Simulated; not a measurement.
```xyz
4

C     1.0253    0.1214    0.2106
Li   -0.4347   -0.9878   -0.6105
Si   -0.2207    0.8184    1.2169
Si    2.1123   -0.6965   -0.8849
```

Geometry: B3LYP-D3(BJ)/def2-SVPD; the highest occupied orbital lies above zero, a sign that basis and functional describe the outermost electron poorly.

All numbers below come from isolated molecule in a Gaussian basis; Kohn-Sham density functional theory, functional PBE0.

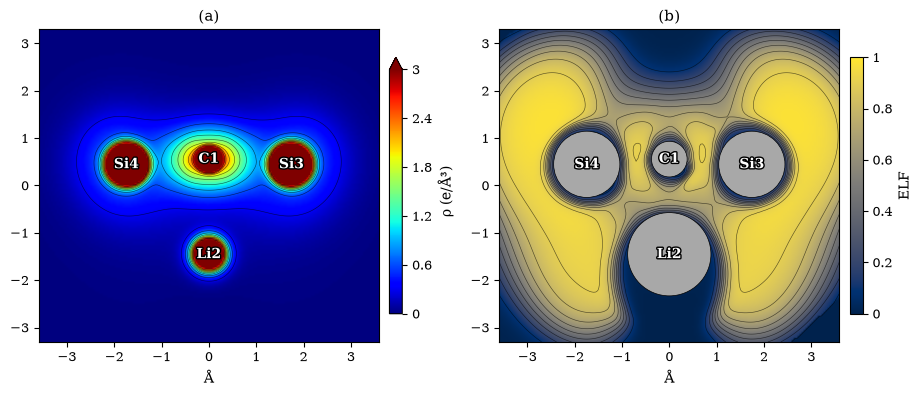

CLiSi$_{2}$ (charge −1). (a) electron density; (b) ELF on the molecular plane. Grey discs cover the atomic cores in the ELF map.

**Read the bonding off the picture.**

The section cuts through C, Li and Si sites.
C–Si (1.75 Å): ρ is about 1.1 e/Å³ halfway; the ELF peaks at about 0.90 between the atoms, as expected for a covalent bond.
C–Li (2.01 Å): ρ at the midpoint is about 0.36 e/Å³; the ELF peaks at about 0.70 in the valence shell of C, 0.8 Å from its nucleus, and is about 0.55 at the midpoint.
Li–Si (2.58 Å): ρ at the midpoint is about 0.3 e/Å³; the ELF peaks at about 0.70 in the valence shell of Si, 1.1 Å from its nucleus, and is about 0.70 at the midpoint.

Time and hardware: the run behind this (4 atoms in its input) took 17 s of wall time on one thread of Intel Xeon at 2.5 GHz (Skylake/Cascade Lake). Launch command: `dft run input.yaml --threads 1 --pin off --max-ram 2610MiB --events-out events.jsonl --progress --plain --runs-dir runs`. The host was shared, so the time is rough. The program was a development build.
